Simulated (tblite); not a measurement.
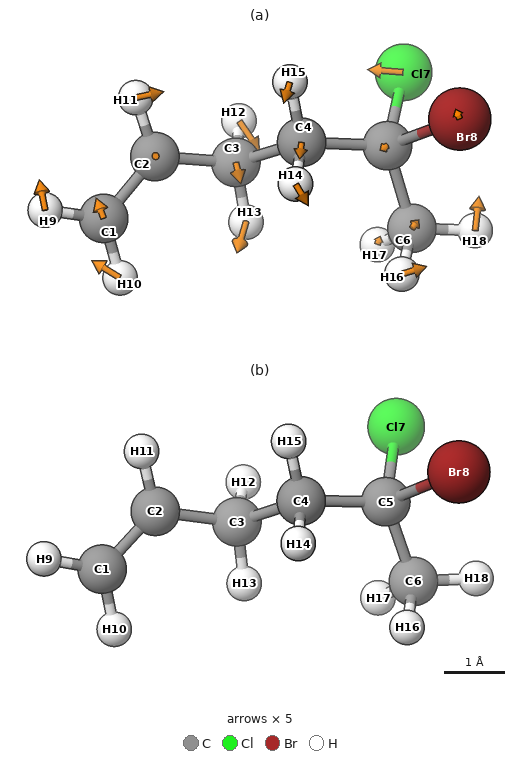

The structure of C$_{6}$H$_{10}$BrCl before (top) and after (bottom) a relaxation, at one scale. The orange arrows give the displacements, 5 times their true length.

The picture is a ball-and-stick view, seen from a free direction.

Computed with GFN2-xTB geometry optimisation, gas phase in tblite 0.8.0. 

Question: Describe what moved and what it gained.

Answer: H13 moves most after the best rigid fit: 0.14 Å. By element the largest moves are H 0.14 Å, Cl 0.12 Å, C 0.08 Å, Br 0.04 Å. Among the contacts that change: C1–C2 1.348 → 1.319 Å, C4–C5 1.541 → 1.520 Å, C3–C4 1.552 → 1.533 Å, C5–C6 1.529 → 1.513 Å. Bond angles that change, for instance: H12–C3–H13 106.5° → 108.6°. Over 59 geometry steps the energy falls by 7.72 kJ/mol.

The GFN2-xTB geometry optimisation behind this (18 atoms in its input) took 1.3 s of wall time on one thread of Intel Xeon at 2.5 GHz, with a peak memory of 0.18 GiB. The host was shared with other jobs, which can slow a run.
